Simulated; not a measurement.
# How methods differ on GeH2Cl2O (SMILES [OH][GeH]([Cl])[Cl])

The species is GeH2Cl2O (6 atoms), meant as a singlet with charge 0. As SMILES, `[OH][GeH]([Cl])[Cl]`. The shape is that of a PBE0-D4/def2-TZVP optimisation. This is one conformer, not always the lowest.

| atom | x (Å) | y (Å) | z (Å) |
| --- | --- | --- | --- |
| O | -0.1610 | 1.2910 | -0.6142 |
| Ge | -0.0654 | -0.1488 | 0.3789 |
| Cl | 1.9485 | -0.8626 | 0.4217 |
| Cl | -1.2524 | -1.7006 | -0.4874 |
| H | 0.1264 | 1.1520 | -1.5210 |
| H | -0.5540 | 0.2049 | 1.7757 |

Each level gives the energy change with the Ge2–Cl3 bond stretched from 2.137 to 3.206 Å (eV). The values are calculated.

```
                         level                    kind  program  value (eV)  less CCSD(T)/cc-pVDZ  CPU time (all runs)
       HF/cc-pVDZ (restricted)            Hartree–Fock  unnamed        2.98                 +0.37                4.2 s
   r2SCAN/cc-pVDZ (restricted)                meta-GGA  unnamed        2.44                 -0.17                 13 s
    BHLYP/cc-pVDZ (restricted)           global hybrid  unnamed        2.74                 +0.13                9.2 s
CAM-B3LYP/cc-pVDZ (restricted)  range-separated hybrid  unnamed        2.66                 +0.05                9.2 s
 RPA@PBE0/cc-pVDZ (restricted)                     RPA  unnamed        2.54                 -0.07                 13 s
      MP2/cc-pVDZ (restricted)     perturbation theory  unnamed        2.79                 +0.18                4.9 s
  CCSD(T)/cc-pVDZ (restricted)   coupled cluster or CI  unnamed        2.61                  0.00                 20 s
     CCSD/cc-pVDZ (restricted)   coupled cluster or CI  unnamed        2.73                 +0.12                 17 s
```

Differences are taken from CCSD(T)/cc-pVDZ (restricted) for orientation; it has basis-set and higher-order errors of its own. All-electron rows without a relativistic Hamiltonian named are non-relativistic. The first shape isn't each level's own minimum. The values span 2.44 to 2.98 eV. In the correlated wave-function rows the outer d shell of Ge is correlated, in sets not made for it. Times are those of the runs behind each value, whatever else they computed, on shared processors: orders of magnitude only.

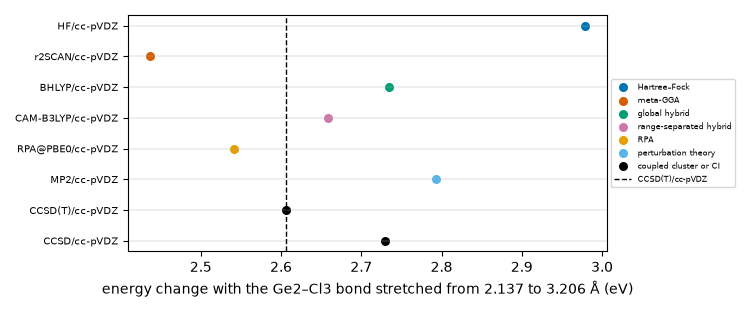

The values of the table, level by level.

Timing: 16 timed runs behind this (inputs of 6 atoms) took 2 to 11 s of wall time each (median 5.7 s), on one thread of AMD EPYC 9R45 (Zen 5). Launch command of the longest: `dft run job.yaml --threads 1 --pin off --max-ram 3480MiB --events-out events.jsonl --progress --plain --runs-dir runs`. The hosts were shared, and the program was a development build.
